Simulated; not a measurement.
# TaC/MoSe₂/HfN, plane by plane

A film of MoSe₂ between TaC and HfN, with empty space beyond the electrodes. The atoms were relaxed with PBE with D3(BJ) dispersion.

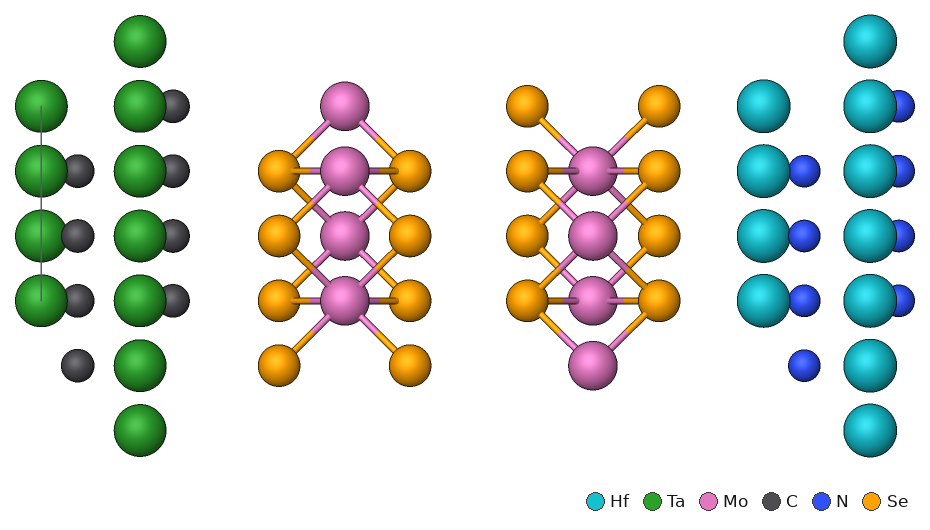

Left to right the picture shows four planes of TaC, six planes that each hold Mo or Se, and four planes of HfN. From its first to its last plane the MoSe₂ film measures 9.67 Å. Next to it the electrodes' nearest planes stand 2.70 Å away on the left and 2.66 Å on the right. To share one net in the plane, the materials are stretched (+) or compressed (−) along the interface: TaC by +4.2 % and HfN by +3.0 %.

| plane | atoms | distance to the next (Å) |
| --- | --- | --- |
| 1 | 1 Ta | 0.92 |
| 2 | 1 C | 1.59 |
| 3 | 1 Ta | 0.84 |
| 4 | 1 C | 2.70 |
| 5 | 1 Se | 1.67 |
| 6 | 1 Mo | 1.66 |
| 7 | 1 Se | 2.98 |
| 8 | 1 Se | 1.67 |
| 9 | 1 Mo | 1.69 |
| 10 | 1 Se | 2.66 |
| 11 | 1 Hf | 1.03 |
| 12 | 1 N | 1.68 |
| 13 | 1 Hf | 0.72 |
| 14 | 1 N |  |

Measured cost: 90 s on 4 threads of Arm Neoverse V1, shared host (relaxation of atoms, PBE+D3(BJ), HfTaMoCSe2N, 14 atoms, k-mesh 8×8×1, cutoff 420 eV).
